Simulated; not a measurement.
# Zone-centre vibrations of CdCl₂

CdCl₂, cubic, space group Fm3̄m (No. 225), a = 6.369 Å. The modes were computed with LDA by linear response (a plane-wave cutoff of 420 eV and 8 × 8 × 8 k-points), at the computed lattice constants. Each line is drawn with a width of 8 cm⁻¹, chosen for the plot; the lines are those of transverse modes, and the longitudinal ones of polar modes lie higher.

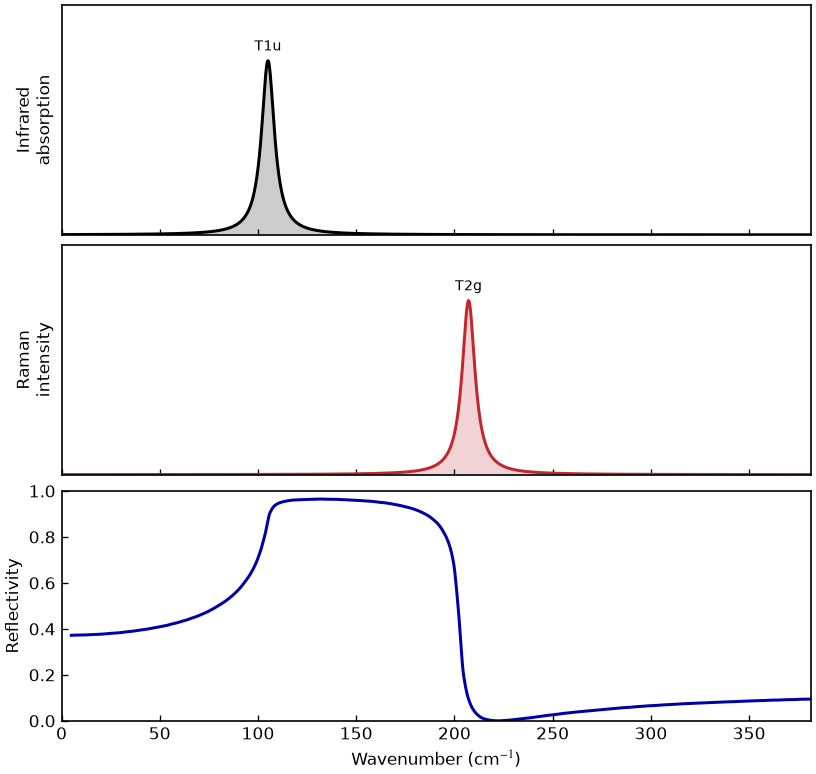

The primitive cell has three atoms, so there are 6 optical modes at the zone centre; they fall on two frequencies. Only the T1u mode at 105.1 cm⁻¹ shows in the infrared spectrum. Only the T2g mode at 207.2 cm⁻¹ shows in the Raman spectrum. No mode appears in both spectra, as must be in a crystal with inversion symmetry. The vibrations raise the dielectric constant from 4.59 (electrons alone) to 17.05. By the Lyddane–Sachs–Teller relation the longitudinal partner of the single infrared mode then lies at 203 cm⁻¹. More than 80 % of the light is reflected from about 105 to 195 cm⁻¹: the reststrahlen band. The reflectivity treats each mode as an oscillator whose damping is assumed to be 2 % of its frequency. Away from the zone centre this structure has imaginary frequencies with LDA, so it isn't stable at this level.

| frequency (cm⁻¹) | modes | symmetry | infrared (strongest = 100) | Raman (strongest = 100) |
| --- | --- | --- | --- | --- |
| 105.1 | 3 | T1u | 100 | 0 |
| 207.2 | 3 | T2g | 0 | 100 |

This is a hypothetical crystal: its structure was drawn up for calculations, not measured.

The run (DFPT phonons and Raman tensors, LDA, CdCl2, 3 atoms, k-mesh 8×8×8, cutoff 420 eV) took 73 s on 4 threads of Intel Xeon Platinum 8488C (Sapphire Rapids), shared host.
